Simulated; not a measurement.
## Simulated STM of Au(110)-(3x1)-Na surface alloy

Aim: Tersoff-Hamann images and vacuum spectra of Au(110)-(3x1)-Na surface alloy.

Method: plane-wave DFT, r2SCAN, built-in PAW, in the first sound run; inputs show where later runs differ.

## Step 1: Starting point

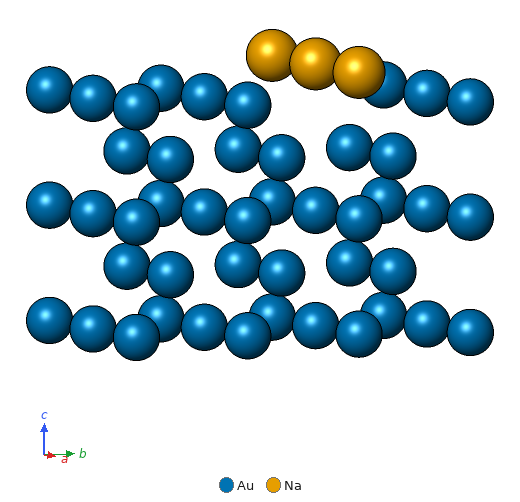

The cell as given, from the side, with the c axis up (gold blue, sodium orange). 2×1×1 cells are drawn. Some periodic images of atoms are drawn too.

The cell holds 15 atoms: 14 Au and 1 Na. Cell: a = 4.080 Å, b = 8.655 Å, c = 23.550 Å, α = 90.0°, β = 90.0°, γ = 90.0°. Vacuum lies along c.

## Step 2: Relaxation

The structure is relaxed first, because levels and dipoles at a surface follow the positions of the outer atoms.

The input, input.yaml:

```yaml
crystal:
  lattice:
    - [4.08, 0.0, 0.0]
    - [0.0, 8.6549870017, 0.0]
    - [0.0, 0.0, 23.5499913345]
  atoms:
    - { symbol: Au, position: [0.0, 0.0, 0.3609343154] }
    - { symbol: Au, position: [0.0, 0.33333333, 0.3609343154] }
    - { symbol: Au, position: [0.0, 0.66666667, 0.3609343154] }
    - { symbol: Au, position: [0.5, 0.16666667, 0.4221868999] }
    - { symbol: Au, position: [0.5, 0.5, 0.4221868999] }
    - { symbol: Au, position: [0.5, 0.83333333, 0.4221868999] }
    - { symbol: Au, position: [0.0, 0.0, 0.4834394844] }
    - { symbol: Au, position: [0.0, 0.33333333, 0.4834394844] }
    - { symbol: Au, position: [0.0, 0.66666667, 0.4834394844] }
    - { symbol: Au, position: [0.5, 0.16666667, 0.5446920688] }
    - { symbol: Au, position: [0.5, 0.5, 0.5446920688] }
    - { symbol: Au, position: [0.5, 0.83333333, 0.5446920688] }
    - { symbol: Au, position: [0.0, 0.0, 0.6059446533] }
    - { symbol: Au, position: [0.0, 0.33333333, 0.6059446533] }
    - { symbol: Na, position: [0.0, 0.66666667, 0.6390656846] }
kpoints:
  mp_grid: { grid: [7, 4, 1] }
hamiltonian:
  xc: r2scan
scf:
  occupations: { method: fermi_dirac, width: 0.1 }
  convergence: { dr2_threshold: 1.0e-08 }
efield:
  axis: 3
  dipole_correction: true
  ramp_position: 0.97
  ramp_width: 0.06
relax:
  f_tol: 0.015
  max_steps: 90
  constraints: [{ sites: [0, 1, 2, 3, 4, 5] }]
output:
  write_potential: true
  write_density: true
  volumetric_format: npy
```

Started as:

```console
$ dft run input.yaml --threads 4 --pin off --max-ram 12288MiB --backend cpu --events-out ev --progress --plain --runs-dir out
```

Numbers of over 12 decimals in the logs are rounded to 6 here.

Output:

```text
Engine: dft, x86_64-unknown-linux-gnu
Pseudopotentials: kind: paw
Pseudopotential: Au, paw, valence charge 19, recommended cutoff 500 eV (meta_gga), Au.paw
Pseudopotential: Na, paw, valence charge 9, recommended cutoff 500 eV (meta_gga), Na.paw
Functional definition: r2SCAN
  parameter k0 = 0.174
  parameter k1 = 0.065
  parameter a1 = 4.9479
  exchange = r2scan_x(k0 = k0, k1 = k1, a1 = a1)
  correlation = r2scan_c
Crystal: 15 atoms, lattice volume = 831.605 Å³
Basis set: ecut = 500 eV, 21201 PW (Γ), exchange–correlation on 120×256×720 points (64 copies of the dense FFT grid, shifted against one another)
Bands: 165, of which v1, the nominal top of the filled ones, is band 138 counted from 1 (137 counted from 0)
Symmetry: 4 space group operations
Space group: Pmm2 (ITA 25), of the structure as read, at distance tolerance 9.4e-5 Å
k-points: 12 of 28
Non-local potential: Au, projectors of the file, l = 0: 3, l = 1: 2, l = 2: 2, l = 3: 1
Non-local potential: Na, projectors of the file, l = 0: 3, l = 1: 2, l = 2: 1
PAW form: soft (Blöchl's): semilocal exchange-correlation on the pseudo side does not see the compensation charge
PAW frozen core: Au, regenerated for the run's functional (the file was generated under x = pbe(κ = 0.804, μ = 0.219515), c = pbe(β = 0.066725))
PAW frozen core: Na, regenerated for the run's functional (the file was generated under x = pbe(κ = 0.804, μ = 0.219515), c = pbe(β = 0.066725))
PAW one-centre angular grid: Au, 590 points (default); XC on 160 Gauss nodes
PAW one-centre angular grid: Na, 302 points (default); XC on 339 of its mesh's 2595 points in the sphere
Initial density: superposition of atomic densities (neutral atoms: chi_scale 0, normalization atom), corrected by the library's trained network
Initial wavefunctions: pseudopotential atomic-orbital guess
Functional: x = r2scan, c = r2scan; τ floored in thin density (d = 2e-4 eV/Å³)
SCF iter   1: F=—  HF=-185774.154352 eV  |F-HF|=—  |Δ(HF+E_count)|=         —  Δρ=8.04e-3  dr2=9.85e-1  dr2_τ=5.17e-2  ethr=1.77e-3  p=0.239 e·Å  D=5.19e-2 V/Å  ΔV_dip=-1.22 eV  dr2_dipole=1.96e-1  V_vac-E_F(+/−)=3.59/4.81 eV  ⟨swp⟩=7.0  Hψ=7952  notcnv=0  defer=117
efield: sawtooth ramp at fractional position 0.9700 (set: `efield.ramp_position`, or a place that a band, a saddle search or an elastic batch's reference lends), width 0.0600; the density the first Hamiltonian is built on has a dipole p = 0.239 e·Å; the dipole correction subtracts the counter field D = 5.19e-2 V/Å, which shifts the + side's vacuum level by -1.22 eV against the − side's; the planar-averaged density in the ramp window peaks in size at 1.5e-5 e/Å³
preconditioner: auto → LDOS  [metal: Δε(μ)=0.046 eV  Ē_g=9.400 eV  σ=0.100 eV  W_gap=0.11  n_scr=184 (ndim 8)  ℏωp=16.3 eV  f_vac=0.626  D(μ)=4.25/eV (n_scr^D=16)  β→1.0]
SCF iter   2: F=—  HF=-185774.307483 eV  |F-HF|=—  |Δ(HF+E_count)|=   1.53e-1  Δρ=9.26e-3  dr2=7.34e-1  dr2_τ=8.57e-2  ethr=3.58e-4  p=0.329 e·Å  D=7.16e-2 V/Å  ΔV_dip=-1.69 eV  dr2_dipole=1.66e-2  V_vac-E_F(+/−)=3.25/4.93 eV  ⟨swp⟩=2.8  Hψ=3918  notcnv=0  defer=169
SCF iter   3: F=—  HF=-185774.091659 eV  |F-HF|=—  |Δ(HF+E_count)|=   2.16e-1  Δρ=9.06e-4  dr2=5.36e-3  dr2_τ=1.16e-3  ethr=2.67e-4  p=0.313 e·Å  D=6.81e-2 V/Å  ΔV_dip=-1.60 eV  dr2_dipole=4.20e-4  V_vac-E_F(+/−)=3.35/4.95 eV  ⟨swp⟩=2.0  Hψ=2890  notcnv=0  defer=169
SCF iter   4: F=—  HF=-185774.092304 eV  |F-HF|=—  |Δ(HF+E_count)|=   6.44e-4  Δρ=2.66e-4  dr2=9.75e-4  dr2_τ=5.42e-5  ethr=1.95e-6  p=0.320 e·Å  D=6.97e-2 V/Å  ΔV_dip=-1.64 eV  dr2_dipole=8.97e-7  V_vac-E_F(+/−)=3.34/4.98 eV  ⟨swp⟩=2.8  Hψ=4064  notcnv=0  defer=169
SCF iter   5: F=—  HF=-185774.092168 eV  |F-HF|=—  |Δ(HF+E_count)|=   1.36e-4  Δρ=1.03e-4  dr2=8.64e-5  dr2_τ=7.88e-6  ethr=3.55e-7  p=0.319 e·Å  D=6.95e-2 V/Å  ΔV_dip=-1.64 eV  dr2_dipole=1.65e-7  V_vac-E_F(+/−)=3.33/4.97 eV  ⟨swp⟩=2.0  Hψ=2786  notcnv=0  defer=169
SCF iter   6: F=—  HF=-185774.092178 eV  |F-HF|=—  |Δ(HF+E_count)|=   9.61e-6  Δρ=2.66e-5  dr2=7.59e-6  dr2_τ=9.64e-7  ethr=3.14e-8  p=0.320 e·Å  D=6.96e-2 V/Å  ΔV_dip=-1.64 eV  dr2_dipole=1.59e-7  V_vac-E_F(+/−)=3.33/4.97 eV  ⟨swp⟩=2.0  Hψ=2978  notcnv=0  defer=169
SCF iter   7: F=—  HF=-185774.092368 eV  |F-HF|=—  |Δ(HF+E_count)|=   1.90e-4  Δρ=8.38e-6  dr2=8.13e-7  dr2_τ=5.98e-8  ethr=2.76e-9  p=0.320 e·Å  D=6.95e-2 V/Å  ΔV_dip=-1.64 eV  dr2_dipole=1.05e-8  V_vac-E_F(+/−)=3.33/4.97 eV  ⟨swp⟩=3.2  Hψ=3726  notcnv=0  defer=169
SCF iter   8: F=—  HF=-185774.092368 eV  |F-HF|=—  |Δ(HF+E_count)|=   1.37e-7  Δρ=2.84e-6  dr2=8.50e-8  dr2_τ=7.02e-9  ethr=2.96e-10  p=0.320 e·Å  D=6.95e-2 V/Å  ΔV_dip=-1.64 eV  dr2_dipole=2.00e-10  V_vac-E_F(+/−)=3.33/4.97 eV  ⟨swp⟩=2.0  Hψ=2762  notcnv=0  defer=169
SCF iter   9: F=-185774.092368 eV  HF=-185774.092368 eV  |F-HF|=5.82e-11  |Δ(HF+E_count)|=   3.80e-8  Δρ=9.40e-7  dr2=9.85e-9  dr2_τ=1.02e-9  ethr=3.64e-12  p=0.320 e·Å  D=6.95e-2 V/Å  ΔV_dip=-1.64 eV  dr2_dipole=9.32e-10  V_vac-E_F(+/−)=3.33/4.97 eV  ⟨swp⟩=10.5  Hψ=13889  notcnv=0
SCF 1 converged in 9 iterations: F = -185774.092368 eV  dr2 = 9.85e-9
  greatest PAW one-centre occupation: 1.003 electrons in one spin orbital (limit 2), on the Au atom at site 11 (counted from 0), in its partial waves of l = 0
relax step   1: F+E_penalty+E_count = -185774.09236819 eV  Δ(F+E_penalty+E_count) = +0.000e0 eV  max|allowed force component| = 7.561e-1 eV/Å  Δτ_max = 0.0000 Å  (9 SCF iters, accepted)
Initial density: handed on by an earlier stage of this run
Initial wavefunctions: those handed on with the density
iter 1 solved again at ethr=6.20e-5 eV; its pass at ethr=3.10e-3 eV (dr2=1.71e-1 eV) is discarded
SCF iter   1: F=—  HF=-185771.625408 eV  |F-HF|=—  |Δ(HF+E_count)|=         —  Δρ=4.03e-3  dr2=1.73e-1  dr2_τ=2.09e1  ethr=6.20e-5  p=0.320 e·Å  D=6.95e-2 V/Å  ΔV_dip=-1.64 eV  dr2_dipole=1.02e-2  V_vac-E_F(+/−)=3.30/4.93 eV  ⟨swp⟩=2.0  Hψ=7986  notcnv=0  defer=166
efield: sawtooth ramp at fractional position 0.9700 (set: `efield.ramp_position`, or a place that a band, a saddle search or an elastic batch's reference lends), width 0.0600; the density the first Hamiltonian is built on has a dipole p = 0.320 e·Å; the dipole correction subtracts the counter field D = 6.95e-2 V/Å, which shifts the + side's vacuum level by -1.64 eV against the − side's; the planar-averaged density in the ramp window peaks in size at 1.2e-5 e/Å³
preconditioner: auto → LDOS  [metal: Δε(μ)=0.061 eV  Ē_g=9.236 eV  σ=0.100 eV  W_gap=0.15  n_scr=184 (ndim 8)  ℏωp=16.3 eV  f_vac=0.627  D(μ)=3.83/eV (n_scr^D=16)  β→1.0]
[...]
SCF iter   5: F=—  HF=-185774.431968 eV  |F-HF|=—  |Δ(HF+E_count)|=   3.23e-6  Δρ=2.06e-5  dr2=5.37e-6  dr2_τ=2.42e-7  ethr=2.18e-8  p=0.280 e·Å  D=6.09e-2 V/Å  ΔV_dip=-1.43 eV  dr2_dipole=3.01e-7  V_vac-E_F(+/−)=3.54/4.97 eV  ⟨swp⟩=2.0  Hψ=2737  notcnv=0  defer=175
SCF iter   6: F=—  HF=-185774.432149 eV  |F-HF|=—  |Δ(HF+E_count)|=   1.81e-4  Δρ=3.11e-6  dr2=9.54e-8  dr2_τ=7.95e-9  ethr=1.95e-9  p=0.280 e·Å  D=6.10e-2 V/Å  ΔV_dip=-1.44 eV  dr2_dipole=2.54e-9  V_vac-E_F(+/−)=3.54/4.97 eV  ⟨swp⟩=2.0  Hψ=3274  notcnv=0  defer=175
SCF iter   7: F=—  HF=-185774.432149 eV  |F-HF|=—  |Δ(HF+E_count)|=   2.49e-8  Δρ=1.22e-6  dr2=2.40e-8  dr2_τ=1.95e-9  ethr=3.47e-11  p=0.280 e·Å  D=6.10e-2 V/Å  ΔV_dip=-1.44 eV  dr2_dipole=1.56e-10  V_vac-E_F(+/−)=3.54/4.97 eV  ⟨swp⟩=3.0  Hψ=4184  notcnv=0  defer=175
SCF iter   8: F=-185774.432149 eV  HF=-185774.432149 eV  |F-HF|=4.37e-10  |Δ(HF+E_count)|=   1.11e-9  Δρ=3.90e-7  dr2=1.92e-9  dr2_τ=1.17e-10  ethr=3.64e-12  p=0.280 e·Å  D=6.10e-2 V/Å  ΔV_dip=-1.44 eV  dr2_dipole=4.19e-11  V_vac-E_F(+/−)=3.54/4.97 eV  ⟨swp⟩=9.2  Hψ=12738  notcnv=0
SCF 5 converged in 8 iterations: F = -185774.432149 eV  dr2 = 1.92e-9
relax step   5: F+E_penalty+E_count = -185774.43214897 eV  Δ(F+E_penalty+E_count) = -1.916e-4 eV  max|allowed force component| = 8.431e-3 eV/Å  Δτ_max = 0.0082 Å  (8 SCF iters, accepted)
NSCF: frozen V_eff on 12 k-points
the band table was solved once a step of the walk had ended and its energy, with any forces and stress, was formed, with the checks that follow a solve (10314 applications of the Hamiltonian). They found nothing against the state; the energy, forces and stress were not computed again (output.eigenvalues in the input reference)
iter 1 solved again at ethr=1.00e-12 eV; its pass at ethr=3.10e-3 eV (dr2=1.92e-9 eV) is discarded
SCF iter   1: F=—  HF=-185774.432149 eV  |F-HF|=—  |Δ(HF+E_count)|=         —  Δρ=3.90e-7  dr2=1.92e-9  dr2_τ=1.17e-10  ethr=1.00e-12  p=0.280 e·Å  D=6.10e-2 V/Å  ΔV_dip=-1.44 eV  dr2_dipole=4.19e-11  V_vac-E_F(+/−)=3.54/4.97 eV  ⟨swp⟩=2.0  Hψ=6994  notcnv=0
efield: sawtooth ramp at fractional position 0.9700 (kept from the solve that this one continues, or follows in the run), width 0.0600; the density the first Hamiltonian is built on has a dipole p = 0.280 e·Å; the dipole correction subtracts the counter field D = 6.10e-2 V/Å, which shifts the + side's vacuum level by -1.44 eV against the − side's; the planar-averaged density in the ramp window peaks in size at 9.7e-6 e/Å³
preconditioner: auto → LDOS  [metal: Δε(μ)=0.053 eV  Ē_g=9.304 eV  σ=0.100 eV  W_gap=0.13  n_scr=184 (ndim 8)  ℏωp=16.3 eV  f_vac=0.629  D(μ)=3.83/eV (n_scr^D=16)  β→1.0]
SCF iter   2: F=-185774.432149 eV  HF=-185774.432149 eV  |F-HF|=1.16e-10  |Δ(HF+E_count)|=  4.37e-10  Δρ=3.72e-7  dr2=1.76e-9  dr2_τ=1.76e-10  ethr=1.00e-12  p=0.280 e·Å  D=6.10e-2 V/Å  ΔV_dip=-1.44 eV  dr2_dipole=2.24e-11  V_vac-E_F(+/−)=3.54/4.97 eV  ⟨swp⟩=9.0  Hψ=12263  notcnv=0
SCF 6 converged in 2 iterations: F = -185774.432149 eV  dr2 = 1.76e-9
NSCF: frozen V_eff on 12 k-points
the band table was solved once a step of the walk had ended and its energy, with any forces and stress, was formed, with the checks that follow a solve (8439 applications of the Hamiltonian). They found nothing against the state; the energy, forces and stress were not computed again (output.eigenvalues in the input reference)
WARN: The output density's exchange-correlation potential varies sharply where the density is thin. Do not read a vacuum level from v_tot or v_xc, or from such a field of the output density. On a cell that repeats whose density bears no net charge and no dipole along the vacuum's axis use v_es (v_loc + v_h of the components); under efield.dipole_correction with no amplitude use v_es + v_field, which holds any externa [...]
SCF converged after 2 iterations
Free energy (F): -185774.432149 eV
Harris-Foulkes:  -185774.432149 eV  (|F-HF|=1.16e-10)
Internal energy: -185774.304358 eV  (E = F + TS)
E sigma→0 (E₀):  -185774.368253 eV
Entropy (-TS):   -0.127791 eV (-8.519 meV/atom)
Fermi energy:    2.987242 eV
Dipole field:    D = 0.060951 V/Å  (p = 0.280116 e·Å, saw-weighted, corrected)
Work function:   Φ+ = 3.5379 eV   Φ− = 4.9733 eV
Levels:          The Fermi level and band energies are counted from a zero that moves with the ramp; work functions are not
--- Per-component energies (eV) ---
  E_band       = -7951.865680
  E_kinetic    = 8592.857538
  E_local      = -394071.561666  (includes V_loc(G=0)·N_el)
  E_nonlocal   = 1179.536407
  E_hartree    = 192846.788654
  E_xc         = -3080.755477
  E_vxc        = -4340.028104  (∫ρ·V_xc dr)
  E_paw        = -136507.953201  (= ΣΔE_a)
  E_vpaw       = -5313.934916  (= ΣTr[D̂ρ^β])
  E_aug_tail   = 0.010129  (compensation charges beyond the density's cutoff)
  E_vtau       = 300.411086  (kinetic-family band-sum trace: ∫τ·v_τ [+ j·A + Jᵃ·Aᵃ] dr)
  E_efield     = 0.008537  (sawtooth field / dipole correction)
  E_vefield    = 7.271001  (∫n·V_field dr)
  E_ewald      = 145269.259521
  E_core_change = -2.494799  (= ΣΔE_core)
  E_smearing   = -0.127791  (= −TS)
  E_closure    = -0.000000  (closes the sum)
  Σ components = -185774.432149   (vs F -185774.432149, Δ=0.00e0)
--- Forces (eV/Å), atoms counted from 1 ---
  atom   1  Au     0.00000000    -0.03695756     0.21816444
  atom   2  Au     0.00000000     0.03695756     0.21816444
  atom   3  Au     0.00000000     0.00000000     0.51406164
  atom   4  Au     0.00000000     0.00000000    -0.40188204
  atom   5  Au     0.00000000     0.23460636    -0.26948283
  atom   6  Au     0.00000000    -0.23460636    -0.26948283
  atom   7  Au     0.00000000     0.00529872    -0.00183880
  atom   8  Au     0.00000000    -0.00529872    -0.00183880
  atom   9  Au     0.00000000     0.00000000    -0.00844387
  atom  10  Au     0.00000000     0.00000000    -0.00114870
  atom  11  Au     0.00000000    -0.00570917     0.00421664
  atom  12  Au     0.00000000     0.00570917     0.00421664
  atom  13  Au     0.00000000     0.00072107    -0.00195036
  atom  14  Au     0.00000000    -0.00072107    -0.00195036
  atom  15  Na     0.00000000     0.00000000    -0.00083384
  max |Σ_I F_I| component: 2.86e-5 eV/Å
--- Band table (eV; the first three rows and the last of 12) ---
  k-point 0: bands = [... 134 lower, 1.1865, 1.3079, 1.4852, 2.8733, 3.0153, 3.5650, 5.5637, 5.8034, ... 23 higher]
  k-point 1: bands = [... 134 lower, 1.4591, 1.6804, 1.9597, 2.3007, 3.6583, 4.0446, 4.6854, 4.9644, ... 23 higher]
  k-point 2: bands = [... 134 lower, 1.7333, 1.7614, 2.9462, 3.0778, 3.6271, 4.0111, 4.0895, 4.3430, ... 23 higher]
  k-point 11: bands = [... 134 lower, 1.7533, 1.8777, 2.8563, 3.1950, 3.5797, 3.6719, 3.7050, 3.9984, ... 23 higher]
--- Relaxed structure (5 steps of the walk, 5 accepted, 0 SCFs on fresh bases) ---
  F+E_penalty+E_count = -185774.43214897 eV   max|allowed force component| = 8.431e-3 eV/Å
  atoms:
    - { symbol: Au, position: [0.0, 1.6666666713405221e-9, 0.3609343154] }
    - { symbol: Au, position: [0.0, 0.333333, 0.3609343154] }
    - { symbol: Au, position: [0.0, 0.666667, 0.3609343154] }
    - { symbol: Au, position: [0.5, 0.166667, 0.4221868999] }
    - { symbol: Au, position: [0.5, 0.500000, 0.4221868999] }
    - { symbol: Au, position: [0.5, 0.833333, 0.4221868999] }
    - { symbol: Au, position: [0, -0.00244182, 0.483026] }
    - { symbol: Au, position: [0, 0.335775, 0.483026] }
    - { symbol: Au, position: [0.0, 0.666667, 0.491874] }
    - { symbol: Au, position: [0.5, 0.166667, 0.548900] }
    - { symbol: Au, position: [0.5, 0.504778, 0.554600] }
    - { symbol: Au, position: [0.5, 0.828555, 0.554600] }
    - { symbol: Au, position: [0, 0.00269231, 0.603367] }
    - { symbol: Au, position: [0, 0.330641, 0.603367] }
    - { symbol: Na, position: [0.0, 0.666667, 0.630672] }
```

Run time: 4.2 min. Hardware: 4 threads of AMD EPYC 9R14 (Zen 4), shared host; peak memory 5.3 GiB; 16 min of CPU time.

The steps of the relaxation:

```tsv
step	energy less that of the first step (eV)	largest force component (eV/Å)
1	0.0000	0.7561
2	-0.2931	0.3213
3	-0.3370	0.0599
4	-0.3396	0.0198
5	-0.3398	0.0084
```

Forces are held to the 4 operations that the run works with; a distortion that breaks them can't arise in this run.

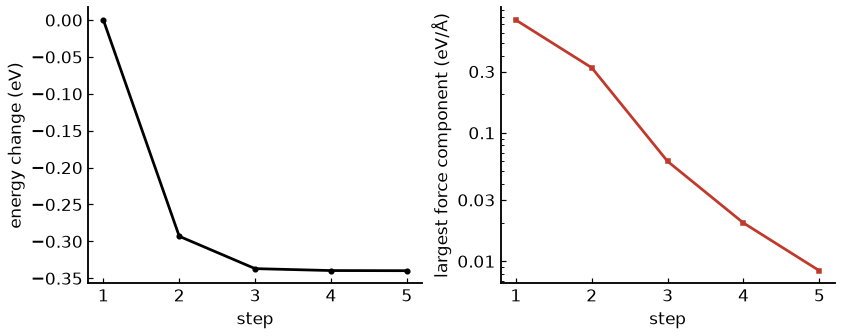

Energy and largest force along the relaxation.

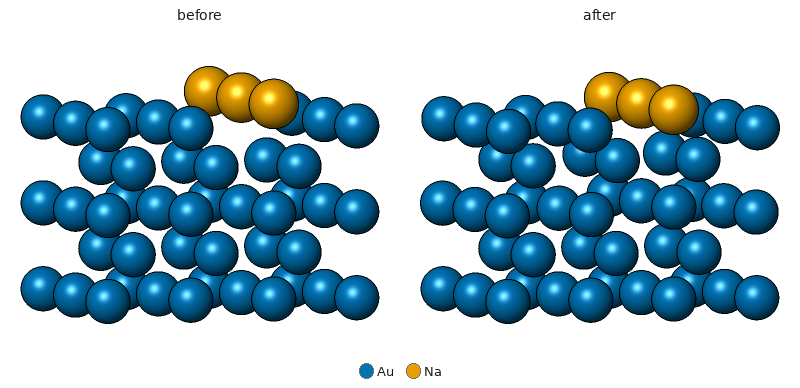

Before and after, at one scale.

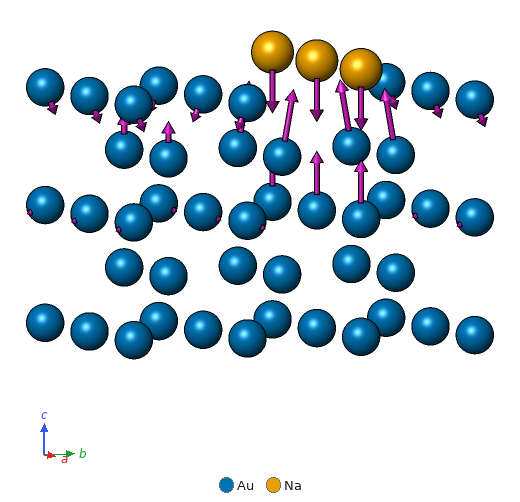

Displacements in the relaxation, exaggerated; the longest in the cell stands for 0.24 Å. 2×1×1 cells are drawn. Some periodic images of atoms are drawn too.

The atoms that moved most (Å):

```tsv
atom	dx	dy	dz	length
Au11	0.000	0.041	0.233	0.237
Au12	0.000	-0.041	0.233	0.237
Au9	0.000	0.000	0.199	0.199
Na15	0.000	0.000	-0.198	0.198
Au10	0.000	0.000	0.099	0.099
Au13	0.000	0.023	-0.061	0.065
Au14	0.000	-0.023	-0.061	0.065
Au8	0.000	0.021	-0.010	0.023
```

This step gave:

- energy at zero smearing: -185774.3683 eV
- work function, upper face: 3.538 eV
- work function, lower face: 4.973 eV
- dipole along the normal: 0.2801 e·Å
- step between the vacuum levels: -1.435 eV

The relaxation took 5 steps and lowered the energy by 0.34 eV; the largest force on the free atoms ends at 0.0084 eV/Å.

The work function of the upper face is 3.54 eV.

[end of part 1 of 3]

[Logs are printed without paths, hosts, clocks, repeated set-up lines and the standing remarks that a program may print on its own settings, such as how far it seeks lower states.]

[Hosts, paths, dates, database ids (printed as entryN), source tags and the programs' standing remarks are cut or masked in the printed files.]
